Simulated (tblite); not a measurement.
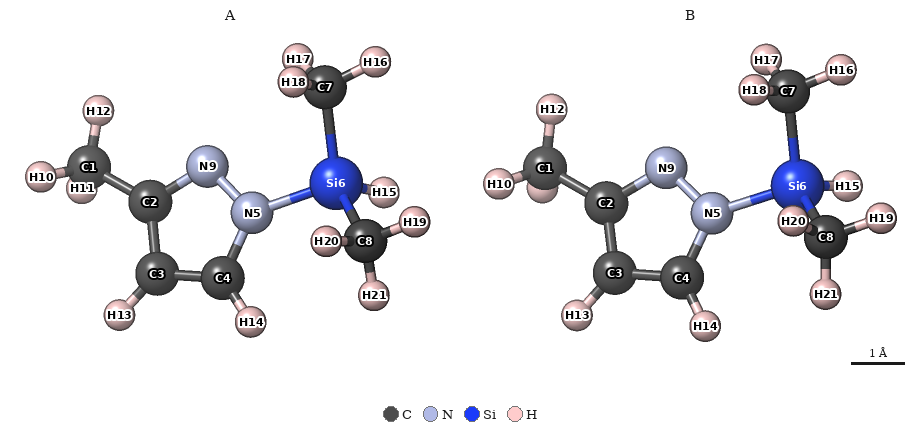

Two geometries of C$_{6}$H$_{12}$N$_{2}$Si, drawn at one scale. One is the start of a relaxation, the other its converged end. A ball-and-stick model, seen at a tilt.

Method: tblite 0.8.0, GFN2-xTB geometry optimisation, gas phase. 

> Which one is relaxed?

Structure A is the relaxed one. Over 74 geometry steps the energy falls by 40.0 kJ/mol. The largest move after the best rigid fit is that of H20, 0.41 Å. By element the largest moves are H 0.41 Å, C 0.13 Å, N 0.09 Å, Si 0.06 Å. Near-neighbour distances that change, for instance: Si6–C8 1.836 → 1.900 Å, C8–H19 1.133 → 1.085 Å, C2–C3 1.375 → 1.414 Å, C2–N9 1.351 → 1.315 Å. Among the angles between lasting bonds that change: N5–C4–H14 127.8° → 120.7°, C3–C4–H14 124.5° → 131.3°, C7–Si6–C8 106.5° → 112.9°.
